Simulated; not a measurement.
# Geometry relaxation of Al₂VN₃ (part 1 of 2)

- system: Al₂VN₃ (6 atoms in the cell)
- method: DFT PBE, scalar-relativistic, plane waves, PAW, spin-polarised

The structure was made by a generator, so it may or may not be a known phase.

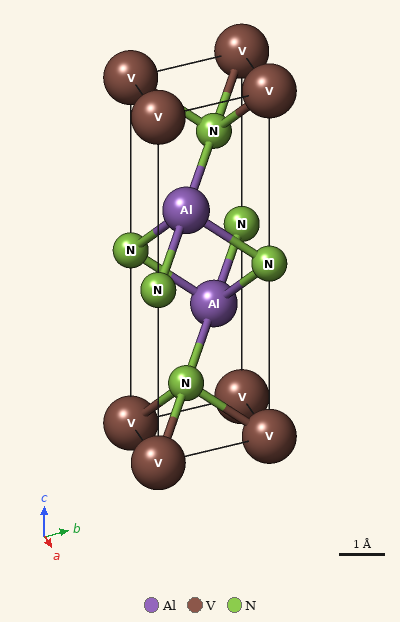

The starting structure (ball-and-stick view of the cell of the calculation, seen slightly off an axis). Near neighbours in the crystal (not all of them lie inside the picture): Al has 6 N at 2.33 Å; V has 6 N at 2.33 Å; N has 3 Al at 2.33 Å and 3 V at 2.33 Å; N has 6 Al at 2.33 Å.

**Input file**
```yaml
crystal:
  lattice:
    - [3.2960529, 0.0, 0.0]
    - [-1.64802645, 2.85446555, 0.0]
    - [0.0, 0.0, 8.07364778]
  atoms:
    - { symbol: Al, position: [0.33333333, 0.66666667, 0.33333333] }
    - { symbol: Al, position: [0.66666667, 0.33333333, 0.66666667] }
    - { symbol: V, position: [0.0, 0.0, 0.0], spin: 2.0 }
    - { symbol: "N", position: [0.33333333, 0.66666667, 0.83333333] }
    - { symbol: "N", position: [0.66666667, 0.33333333, 0.16666667] }
    - { symbol: "N", position: [0.0, 0.0, 0.5] }
basis:
  ecutwfc: 420
kpoints:
  mp_grid: { grid: [6, 6, 2] }
hamiltonian:
  xc: pbe
scf:
  occupations: { method: gaussian, width: 0.1 }
  lower_state_search: "off"
output:
  forces: true
  stress: true
  eigenvalues: true
  populations: true
magnetization:
  spin_polarized: true
relax:
  adjacent_minimum: "off"
  f_tol: 0.04
  max_steps: 70
  cell: { stress_tol: 0.4 }
```

Run as:
```bash
dft run input.yaml --threads 1 --pin off --max-ram 2560MiB --backend cpu --events-out ev --progress --plain --runs-dir out
```

**The program's output**
```
Engine: dft, x86_64-unknown-linux-gnu
Pseudopotentials: kind: paw
Pseudopotential: Al, paw, valence charge 3, recommended cutoff 420 eV (normal), Al.paw
Pseudopotential: V, paw, valence charge 13, recommended cutoff 420 eV (normal), V.paw
Pseudopotential: N, paw, valence charge 5, recommended cutoff 420 eV (normal), N.paw
Functional definition: PBE
  parameter kappa = 0.804
  parameter beta = 0.06672455060314922
  exchange = pbe_x(kappa = kappa, mu = beta*pi^2/3)
  correlation = pbe_c(beta = beta)
Crystal: 6 atoms, lattice volume = 75.961 Å³
Basis set: ecut = 420 eV, 1515 PW (Γ), exchange–correlation on 48×48×108 points (8 copies of the dense FFT grid, shifted against one another)
Bands: 24, of which v1, the nominal top of the filled ones, is band 17 counted from 1 (16 counted from 0)
Symmetry: 12 space group operations
Space group: P-3m1 (ITA 164), of the structure as read, at distance tolerance 4.2e-5 Å
Magnetic group: BNS 164.85 (UNI 1315), of the structure as read, at distance tolerance 4.2e-5 Å
k-points: 14 of 72
Non-local potential: Al, projectors of the file, l = 0: 2, l = 1: 2, l = 2: 1
Non-local potential: V, projectors of the file, l = 0: 3, l = 1: 2, l = 2: 3, l = 3: 1
Non-local potential: N, projectors of the file, l = 0: 2, l = 1: 2, l = 2: 1
PAW form: soft (Blöchl's): semilocal exchange-correlation on the pseudo side does not see the compensation charge
PAW one-centre angular grid: Al, 110 points (default); XC on 64 Gauss nodes
PAW one-centre angular grid: V, 590 points (default); XC on 64 Gauss nodes
PAW one-centre angular grid: N, 110 points (default); XC on 64 Gauss nodes
Initial density: superposition of atomic densities (chi_scale 0.1, normalization cell, long waves kept (reshape's long-wave potential 0.64 eV rms))
Starting moments: Σ|m| = 2 μB on 1 of 6 sites
Initial wavefunctions: pseudopotential atomic-orbital guess
Functional: x = pbe(κ = 0.804, μ = 0.2195149727645171), c = pbe(β = 0.06672455060314922)
SCF iter   1: F=—  HF=-5145.542688 eV  |F-HF|=—  |Δ(HF+E_count)|=         —  Δρ=1.20e-1 (↑1.20e-1 ↓7.66e-2)  dr2=9.17e1  dr2_m=4.61e-1  M=2.565 μB ∫|m|=2.675 μB  β_m=1.00  ethr=3.10e-3  ⟨swp⟩=5.7  Hψ=2732  notcnv=0
preconditioner: auto → Kerker (q_TF=auto, 2.386 Å⁻¹)  [metal: Δε(μ)=0.058 eV  Ē_g=7.828 eV  σ=0.100 eV  W_gap=0.30  n_scr=24 (ndim 8)  ℏωp=21.7 eV  f_vac=0.000  D(μ)=3.38/eV (n_scr^D=36)]
spin=Collinear: Kerker preconditioning applied to the charge; magnetization (m = ρ↑ − ρ↓) channel mixes plain (no charge-response kernel on spin).
SCF iter   2: F=—  HF=-5143.443868 eV  |F-HF|=—  |Δ(HF+E_count)|=    2.10e0  Δρ=6.80e-2 (↑6.80e-2 ↓4.03e-2)  dr2=9.90e0  dr2_m=3.65e-1  M=1.976 μB ∫|m|=2.047 μB  β_m=0.30  ethr=3.10e-3  ⟨swp⟩=3.0  Hψ=1697  notcnv=0  defer=38
SCF iter   3: F=—  HF=-5141.950897 eV  |F-HF|=—  |Δ(HF+E_count)|=    1.49e0  Δρ=2.92e-2 (↑2.92e-2 ↓2.15e-2)  dr2=3.19e0  dr2_m=7.43e-2  M=2.000 μB ∫|m|=2.170 μB  β_m=0.30  ethr=3.10e-3  ⟨swp⟩=2.2  Hψ=1484  notcnv=0  defer=38
SCF iter   4: F=—  HF=-5141.583505 eV  |F-HF|=—  |Δ(HF+E_count)|=   3.67e-1  Δρ=3.20e-2 (↑3.20e-2 ↓2.12e-2)  dr2=5.52e0  dr2_m=3.27e-2  M=2.093 μB ∫|m|=2.513 μB  β_m=1.00  ethr=3.10e-3  ⟨swp⟩=2.1  Hψ=1388  notcnv=0  defer=44
SCF iter   5: F=—  HF=-5141.254098 eV  |F-HF|=—  |Δ(HF+E_count)|=   3.29e-1  Δρ=1.81e-2 (↑1.81e-2 ↓6.38e-3)  dr2=3.94e-1  dr2_m=5.57e-2  M=2.000 μB ∫|m|=2.229 μB  β_m=0.30  ethr=3.10e-3  ⟨swp⟩=2.3  Hψ=1060  notcnv=0  defer=45
SCF iter   6: F=—  HF=-5141.529371 eV  |F-HF|=—  |Δ(HF+E_count)|=   2.75e-1  Δρ=3.67e-2 (↑3.67e-2 ↓2.28e-2)  dr2=4.08e0  dr2_m=3.50e-2  M=2.000 μB ∫|m|=2.597 μB  β_m=1.00  ethr=1.16e-3  ⟨swp⟩=2.7  Hψ=1489  notcnv=0  defer=43
SCF iter   7: F=—  HF=-5141.175513 eV  |F-HF|=—  |Δ(HF+E_count)|=   3.54e-1  Δρ=9.54e-3 (↑9.54e-3 ↓5.06e-3)  dr2=5.43e-2  dr2_m=3.34e-2  M=2.000 μB ∫|m|=2.296 μB  β_m=0.30  ethr=1.16e-3  ⟨swp⟩=2.4  Hψ=1443  notcnv=0  defer=43
SCF iter   8: F=—  HF=-5141.180213 eV  |F-HF|=—  |Δ(HF+E_count)|=   4.70e-3  Δρ=7.37e-3 (↑1.97e-3 ↓7.37e-3)  dr2=1.07e-1  dr2_m=7.82e-3  M=2.000 μB ∫|m|=2.326 μB  β_m=1.00  ethr=1.60e-4  ⟨swp⟩=2.5  Hψ=1294  notcnv=0  defer=41
SCF iter   9: F=—  HF=-5141.178638 eV  |F-HF|=—  |Δ(HF+E_count)|=   1.58e-3  Δρ=3.11e-3 (↑2.01e-3 ↓3.11e-3)  dr2=4.48e-2  dr2_m=3.80e-4  M=2.000 μB ∫|m|=2.289 μB  β_m=0.30  ethr=1.60e-4  ⟨swp⟩=2.0  Hψ=807  notcnv=0  defer=41
SCF iter  10: F=—  HF=-5141.175467 eV  |F-HF|=—  |Δ(HF+E_count)|=   3.17e-3  Δρ=2.14e-3 (↑8.06e-4 ↓2.14e-3)  dr2=1.34e-2  dr2_m=5.33e-4  M=2.000 μB ∫|m|=2.275 μB  β_m=0.30  ethr=1.32e-4  ⟨swp⟩=1.0  Hψ=631  notcnv=0  defer=41
Mixer restart at iter 10: flushing history
spin-set hold released at iteration 10 (site moments contracting): the magnetisation degrees of freedom join the quasi-Newton model from the next iteration; the mixer history was flushed
SCF iter  11: F=—  HF=-5141.174863 eV  |F-HF|=—  |Δ(HF+E_count)|=   6.04e-4  Δρ=1.19e-3 (↑1.11e-3 ↓1.19e-3)  dr2=2.92e-3  dr2_m=7.45e-4  M=2.000 μB ∫|m|=2.263 μB  β_m=0.46  ethr=3.94e-5  ⟨swp⟩=1.1  Hψ=658  notcnv=0  defer=41
SCF iter  12: F=—  HF=-5141.175204 eV  |F-HF|=—  |Δ(HF+E_count)|=   3.41e-4  Δρ=9.14e-4 (↑4.85e-4 ↓9.14e-4)  dr2=1.91e-3  dr2_m=2.38e-4  M=2.000 μB ∫|m|=2.253 μB  β_m=0.55  ethr=8.59e-6  ⟨swp⟩=1.8  Hψ=856  notcnv=0  defer=41
SCF iter  13: F=—  HF=-5141.175281 eV  |F-HF|=—  |Δ(HF+E_count)|=   7.68e-5  Δρ=4.07e-4 (↑4.07e-4 ↓1.55e-4)  dr2=3.76e-4  dr2_m=3.62e-5  M=2.000 μB ∫|m|=2.238 μB  β_m=0.69  ethr=5.63e-6  ⟨swp⟩=1.4  Hψ=669  notcnv=0  defer=41
SCF iter  14: F=—  HF=-5141.175235 eV  |F-HF|=—  |Δ(HF+E_count)|=   4.57e-5  Δρ=1.43e-4 (↑1.43e-4 ↓1.23e-4)  dr2=1.39e-4  dr2_m=2.78e-6  M=2.000 μB ∫|m|=2.235 μB  β_m=0.83  ethr=1.11e-6  ⟨swp⟩=1.8  Hψ=773  notcnv=0  defer=41
SCF iter  15: F=—  HF=-5141.175213 eV  |F-HF|=—  |Δ(HF+E_count)|=   2.24e-5  Δρ=1.65e-4 (↑1.65e-4 ↓6.36e-5)  dr2=1.01e-4  dr2_m=2.74e-6  M=2.000 μB ∫|m|=2.233 μB  β_m=0.83  ethr=4.08e-7  ⟨swp⟩=2.2  Hψ=923  notcnv=0  defer=41
SCF iter  16: F=—  HF=-5141.175202 eV  |F-HF|=—  |Δ(HF+E_count)|=   1.04e-5  Δρ=6.66e-5 (↑6.66e-5 ↓1.62e-5)  dr2=4.83e-6  dr2_m=9.16e-7  M=2.000 μB ∫|m|=2.232 μB  β_m=0.79  ethr=2.97e-7  ⟨swp⟩=1.8  Hψ=667  notcnv=0  defer=41
SCF iter  17: F=—  HF=-5141.175181 eV  |F-HF|=—  |Δ(HF+E_count)|=   2.18e-5  Δρ=2.50e-5 (↑2.50e-5 ↓1.63e-5)  dr2=7.61e-7  dr2_m=1.13e-7  M=2.000 μB ∫|m|=2.232 μB  β_m=0.90  ethr=1.42e-8  ⟨swp⟩=2.4  Hψ=1001  notcnv=0  defer=41
iter 18 did not close the SCF: its close was put off for a magnetic moment that had not settled (scf_convergence_deferred on its scf_iter line)
SCF iter  18: F=-5141.175181 eV  HF=-5141.175181 eV  |F-HF|=2.72e-8  |Δ(HF+E_count)|=   1.03e-7  Δρ=7.00e-6 (↑7.00e-6 ↓3.33e-6)  dr2=4.72e-8  dr2_m=8.45e-9  M=2.000 μB ∫|m|=2.233 μB  β_m=0.95  ethr=2.94e-10  ⟨swp⟩=8.3  Hψ=3107  notcnv=0
iter 19 did not close the SCF: its close was put off until two iterations running show no level that it waits for move by more than its bar (scf_convergence_deferred on its scf_iter line)
SCF iter  19: F=-5141.175181 eV  HF=-5141.175181 eV  |F-HF|=1.67e-9  |Δ(HF+E_count)|=   3.71e-9  Δρ=2.84e-6 (↑2.84e-6 ↓9.35e-7)  dr2=4.31e-9  dr2_m=1.28e-9  M=2.000 μB ∫|m|=2.233 μB  β_m=0.97  ethr=1.39e-10  ⟨swp⟩=2.0  Hψ=2060  notcnv=0
SCF iter  20: F=-5141.175181 eV  HF=-5141.175181 eV  |F-HF|=1.15e-9  |Δ(HF+E_count)|=  7.02e-10  Δρ=9.44e-7 (↑9.44e-7 ↓5.35e-7)  dr2=1.45e-9  dr2_m=7.00e-11  M=2.000 μB ∫|m|=2.233 μB  ethr=1.27e-11  ⟨swp⟩=1.0  Hψ=1868  notcnv=0
SCF 1 converged in 20 iterations: F = -5141.175181 eV  dr2 = 1.45e-9
  greatest PAW one-centre occupation: 0.999 electrons in one spin orbital (limit 2), on the V atom at site 2 (counted from 0), in its partial waves of l = 0
relax step   1: F+E_penalty+E_count = -5141.17518076 eV  Δ(F+E_penalty+E_count) = +0.000e0 eV  max|allowed force component| = 5.672e-1 eV/Å  Δτ_max = 0.0000 Å  P = -42.591 GPa  Ω = 75.961 Å³  (20 SCF iters, dr2 threshold 1.00e-7 eV, accepted)
Crystal: 6 atoms, lattice volume = 65.423 Å³
Basis set: ecut = 420 eV, 1261 PW (Γ), exchange–correlation on 48×48×108 points (8 copies of the dense FFT grid, shifted against one another)
Initial density: handed on by an earlier stage of this run
Starting moments: Σ|m| = 2 μB on 1 of 6 sites; this step starts from the density that it was given
Initial wavefunctions: those handed on with the density
iter 1 solved again at ethr=9.24e-4 eV; its pass at ethr=3.10e-3 eV (dr2=3.14e-1 eV) is discarded
SCF iter   1: F=—  HF=-5143.906164 eV  |F-HF|=—  |Δ(HF+E_count)|=         —  Δρ=1.08e-2 (↑1.08e-2 ↓9.05e-3)  dr2=3.17e-1  dr2_m=1.17e-2  M=1.967 μB ∫|m|=2.095 μB  β_m=0.30  ethr=9.24e-4  ⟨swp⟩=1.0  Hψ=3534  notcnv=0
preconditioner: auto → Kerker (q_TF=auto, 2.446 Å⁻¹)  [metal: Δε(μ)=0.022 eV  Ē_g=9.445 eV  σ=0.100 eV  W_gap=0.12  n_scr=10 (ndim 8)  ℏωp=23.4 eV  f_vac=0.000  D(μ)=3.08/eV (n_scr^D=36)]
spin=Collinear: Kerker preconditioning applied to the charge; magnetization (m = ρ↑ − ρ↓) channel mixes plain (no charge-response kernel on spin).
SCF iter   2: F=—  HF=-5143.859182 eV  |F-HF|=—  |Δ(HF+E_count)|=   4.70e-2  Δρ=5.78e-3 (↑5.47e-3 ↓5.78e-3)  dr2=1.49e-1  dr2_m=6.16e-3  M=1.959 μB ∫|m|=2.090 μB  β_m=0.47  ethr=9.24e-4  ⟨swp⟩=2.0  Hψ=767  notcnv=0
SCF iter   3: F=—  HF=-5143.838239 eV  |F-HF|=—  |Δ(HF+E_count)|=   2.09e-2  Δρ=4.05e-3 (↑4.05e-3 ↓2.42e-3)  dr2=3.46e-2  dr2_m=3.81e-3  M=1.937 μB ∫|m|=2.055 μB  β_m=0.55  ethr=4.37e-4  ⟨swp⟩=2.7  Hψ=1105  notcnv=0
SCF iter   4: F=—  HF=-5143.834182 eV  |F-HF|=—  |Δ(HF+E_count)|=   4.06e-3  Δρ=1.54e-3 (↑9.61e-4 ↓1.54e-3)  dr2=1.63e-2  dr2_m=2.43e-4  M=1.933 μB ∫|m|=2.044 μB  β_m=0.61  ethr=1.02e-4  ⟨swp⟩=2.9  Hψ=1170  notcnv=0
SCF iter   5: F=—  HF=-5143.831864 eV  |F-HF|=—  |Δ(HF+E_count)|=   2.32e-3  Δρ=5.34e-4 (↑4.60e-4 ↓5.34e-4)  dr2=2.58e-3  dr2_m=4.06e-5  M=1.927 μB ∫|m|=2.027 μB  β_m=0.80  ethr=4.80e-5  ⟨swp⟩=1.0  Hψ=730  notcnv=0
SCF iter   6: F=—  HF=-5143.831353 eV  |F-HF|=—  |Δ(HF+E_count)|=   5.11e-4  Δρ=5.07e-4 (↑5.07e-4 ↓3.75e-4)  dr2=8.80e-4  dr2_m=1.07e-5  M=1.927 μB ∫|m|=2.025 μB  β_m=0.79  ethr=7.60e-6  ⟨swp⟩=1.8  Hψ=845  notcnv=0
SCF iter   7: F=—  HF=-5143.831154 eV  |F-HF|=—  |Δ(HF+E_count)|=   1.98e-4  Δρ=2.12e-4 (↑2.12e-4 ↓1.18e-4)  dr2=1.35e-4  dr2_m=2.78e-6  M=1.927 μB ∫|m|=2.024 μB  β_m=0.90  ethr=2.59e-6  ⟨swp⟩=2.4  Hψ=1047  notcnv=0
SCF iter   8: F=—  HF=-5143.831125 eV  |F-HF|=—  |Δ(HF+E_count)|=   2.97e-5  Δρ=7.14e-5 (↑6.87e-5 ↓7.14e-5)  dr2=1.41e-5  dr2_m=1.16e-7  M=1.927 μB ∫|m|=2.024 μB  β_m=0.95  ethr=3.96e-7  ⟨swp⟩=2.2  Hψ=906  notcnv=0
SCF iter   9: F=—  HF=-5143.831122 eV  |F-HF|=—  |Δ(HF+E_count)|=   2.35e-6  Δρ=1.97e-5 (↑1.97e-5 ↓1.76e-5)  dr2=1.28e-6  dr2_m=1.87e-8  M=1.927 μB ∫|m|=2.024 μB  β_m=0.97  ethr=4.15e-8  ⟨swp⟩=2.3  Hψ=922  notcnv=0
iter 10 did not close the SCF: its close was put off until two iterations running show no level that it waits for move by more than its bar (scf_convergence_deferred on its scf_iter line)
SCF iter  10: F=-5143.831122 eV  HF=-5143.831122 eV  |F-HF|=2.79e-9  |Δ(HF+E_count)|=   1.40e-7  Δρ=3.19e-6 (↑3.19e-6 ↓2.30e-6)  dr2=1.63e-8  dr2_m=1.25e-9  M=1.927 μB ∫|m|=2.024 μB  β_m=0.99  ethr=1.76e-9  ⟨swp⟩=6.2  Hψ=2364  notcnv=0
iter 11 did not close the SCF: its close was put off until two iterations running show no level that it waits for move by more than its bar (scf_convergence_deferred on its scf_iter line)
SCF iter  11: F=-5143.831122 eV  HF=-5143.831122 eV  |F-HF|=1.20e-8  |Δ(HF+E_count)|=   2.92e-9  Δρ=2.78e-6 (↑2.78e-6 ↓1.36e-6)  dr2=1.37e-8  dr2_m=4.36e-10  M=1.927 μB ∫|m|=2.024 μB  β_m=0.99  ethr=4.80e-11  ⟨swp⟩=1.0  Hψ=1869  notcnv=0
SCF iter  12: F=-5143.831122 eV  HF=-5143.831122 eV  |F-HF|=3.79e-9  |Δ(HF+E_count)|=  7.93e-10  Δρ=1.55e-6 (↑1.55e-6 ↓7.87e-7)  dr2=3.97e-9  dr2_m=1.10e-10  M=1.927 μB ∫|m|=2.024 μB  ethr=4.03e-11  ⟨swp⟩=1.0  Hψ=1761  notcnv=0
SCF 2 converged in 12 iterations: F = -5143.831122 eV  dr2 = 3.97e-9
  greatest PAW one-centre occupation: 1.000 electrons in one spin orbital (limit 2), on the V atom at site 2 (counted from 0), in its partial waves of l = 0
relax step   2: F+E_penalty+E_count = -5143.83112211 eV  Δ(F+E_penalty+E_count) = -2.656e0 eV  max|allowed force component| = 6.567e-1 eV/Å  Δτ_max = 0.0226 Å  P = -35.008 GPa  Ω = 65.423 Å³  energy of the carried Pulay correction = +2.581e-2 eV  (12 SCF iters, dr2 threshold 6.00e-7 eV, accepted)
[... from here on the SCF iterations and repeated set-up lines of each step are left out, up to the last step ...]
SCF 3 converged in 40 iterations: F = -5145.582061 eV  dr2 = 3.03e-11
relax step   3: F+E_penalty+E_count = -5145.58206147 eV  Δ(F+E_penalty+E_count) = -1.751e0 eV  max|allowed force component| = 3.275e-1 eV/Å  Δτ_max = 0.0453 Å  P = -19.838 GPa  Ω = 56.059 Å³  energy of the carried Pulay correction = +5.222e-2 eV  (40 SCF iters, dr2 threshold 6.00e-7 eV, accepted)
SCF 4 converged in 16 iterations: F = -5145.874381 eV  dr2 = 4.29e-10
relax step   4: F+E_penalty+E_count = -5145.87438080 eV  Δ(F+E_penalty+E_count) = -2.923e-1 eV  max|allowed force component| = 3.741e-1 eV/Å  Δτ_max = 0.0329 Å  P = +10.970 GPa  Ω = 49.285 Å³  energy of the carried Pulay correction = +7.379e-2 eV  (16 SCF iters, dr2 threshold 6.00e-7 eV, accepted)
SCF 5 converged in 14 iterations: F = -5145.944477 eV  dr2 = 8.50e-10
relax step   5: F+E_penalty+E_count = -5145.94447653 eV  Δ(F+E_penalty+E_count) = -7.010e-2 eV  max|allowed force component| = 3.476e-1 eV/Å  Δτ_max = 0.0172 Å  P = -1.202 GPa  Ω = 51.424 Å³  energy of the carried Pulay correction = +6.673e-2 eV  (14 SCF iters, dr2 threshold 6.00e-7 eV, accepted)
SCF 6 converged in 13 iterations: F = -5145.950117 eV  dr2 = 2.70e-10
relax step   6: F+E_penalty+E_count = -5145.95011707 eV  Δ(F+E_penalty+E_count) = -5.641e-3 eV  max|allowed force component| = 1.458e-1 eV/Å  Δτ_max = 0.0170 Å  P = -0.713 GPa  Ω = 51.343 Å³  energy of the carried Pulay correction = +6.699e-2 eV  (13 SCF iters, dr2 threshold 6.00e-7 eV, accepted)
SCF 7 converged in 12 iterations: F = -5145.951697 eV  dr2 = 2.07e-9
relax step   7: F+E_penalty+E_count = -5145.95169704 eV  Δ(F+E_penalty+E_count) = -1.580e-3 eV  max|allowed force component| = 2.161e-3 eV/Å  Δτ_max = 0.0056 Å  P = -0.046 GPa  Ω = 51.207 Å³  energy of the carried Pulay correction = +6.743e-2 eV  (12 SCF iters, dr2 threshold 6.00e-7 eV, accepted)
SCF 8 converged in 8 iterations: F = -5145.936105 eV  dr2 = 2.31e-10
relax step   8: F+E_penalty+E_count = -5145.93610492 eV  Δ(F+E_penalty+E_count) = +1.559e-2 eV  max|allowed force component| = 1.840e-3 eV/Å  Δτ_max = 0.0000 Å  P = -0.530 GPa  Ω = 51.207 Å³  stress off target by 5.41e-1 GPa  SCF on the basis re-selected at this cell (its energy is not comparable with the rows above)  (8 SCF iters)
SCF 9 converged in 12 iterations: F = -5145.936629 eV  dr2 = 4.03e-9
relax step   9: F+E_penalty+E_count = -5145.93662949 eV  Δ(F+E_penalty+E_count) = -5.246e-4 eV  max|allowed force component| = 1.435e-2 eV/Å  Δτ_max = 0.0006 Å  P = +0.034 GPa  Ω = 51.102 Å³  energy of the carried Pulay correction = +3.715e-4 eV  (12 SCF iters, dr2 threshold 6.00e-7 eV, accepted)
iter 1 solved again at ethr=1.66e-7 eV; its pass at ethr=3.10e-3 eV (dr2=5.65e-5 eV) is discarded
SCF iter   1: F=—  HF=-5145.936093 eV  |F-HF|=—  |Δ(HF+E_count)|=         —  Δρ=9.61e-6 (↑9.61e-6 ↓9.60e-6)  dr2=2.54e-8  dr2_m=1.49e-11  M=-0.000 μB ∫|m|=0.000 μB  β_m=0.30  ethr=1.66e-7  ⟨swp⟩=2.9  Hψ=4637  notcnv=0
eigensolver tolerance schedule: the retry pair's looser diagonalisation over-reported the residual by 2221.90 of it (diagonalisation noise at 0.14 of the residual, at the tolerance the schedule requests for it); recorded, not acted on — ethr = c·dr2/N_el stays at c = 1.0e-1
preconditioner: auto → Kerker (q_TF=auto, 2.549 Å⁻¹)  [metal: Δε(μ)=0.063 eV  Ē_g=11.283 eV  σ=0.100 eV  W_gap=0.33  n_scr=10 (ndim 8)  ℏωp=26.5 eV  f_vac=0.000  D(μ)=2.09/eV (n_scr^D=24)]
spin=Collinear: Kerker preconditioning applied to the charge; magnetization (m = ρ↑ − ρ↓) channel mixes plain (no charge-response kernel on spin).
SCF iter   2: F=—  HF=-5145.936101 eV  |F-HF|=—  |Δ(HF+E_count)|=   8.27e-6  Δρ=6.85e-6 (↑6.85e-6 ↓6.84e-6)  dr2=1.40e-8  dr2_m=1.05e-11  M=-0.000 μB ∫|m|=0.000 μB  β_m=0.57  ethr=7.48e-11  ⟨swp⟩=2.2  Hψ=1065  notcnv=0
SCF iter   3: F=—  HF=-5145.936101 eV  |F-HF|=—  |Δ(HF+E_count)|=   4.53e-8  Δρ=2.20e-6 (↑2.20e-6 ↓2.20e-6)  dr2=5.19e-9  dr2_m=4.92e-12  M=-0.000 μB ∫|m|=0.000 μB  β_m=0.51  ethr=4.12e-11  ⟨swp⟩=2.2  Hψ=998  notcnv=0
SCF iter   4: F=-5145.936101 eV  HF=-5145.936101 eV  |F-HF|=2.36e-10  |Δ(HF+E_count)|=   1.66e-9  Δρ=5.11e-7 (↑5.03e-7 ↓5.11e-7)  dr2=1.01e-10  dr2_m=3.65e-12  M=-0.000 μB ∫|m|=0.000 μB  ethr=1.13e-11  ⟨swp⟩=5.3  Hψ=2160  notcnv=0
the starting moments were not kept: the SCF closed with an absolute magnetisation of 4.6e-5 μB, where they sum to 2 μB in size (1 site). That is at most 0.1 of that sum. Measured as dr2_m measures the in/out step, that magnetisation stands 1.5e-9 eV from none, at or under the dr2_threshold of 3.8e-9 eV: it is no larger than a step whose dr2_m would equal this threshold.
SCF 10 converged in 4 iterations: F = -5145.936101 eV  dr2 = 1.01e-10
relax step  10: F+E_penalty+E_count = -5145.93610147 eV  Δ(F+E_penalty+E_count) = +5.280e-4 eV  max|allowed force component| = 1.430e-2 eV/Å  Δτ_max = 0.0000 Å  P = +0.024 GPa  Ω = 51.102 Å³  stress off target by 9.21e-2 GPa  SCF on the basis re-selected at this cell (its energy is not comparable with the rows above)  (4 SCF iters)
```

The PBE cell relaxation behind this (6 atoms in its input) needed 95 s (wall time) on one thread of Intel Xeon Platinum 8259CL (Skylake/Cascade Lake), with a peak memory of 0.49 GiB. The host was shared with other jobs. The program was a development build.
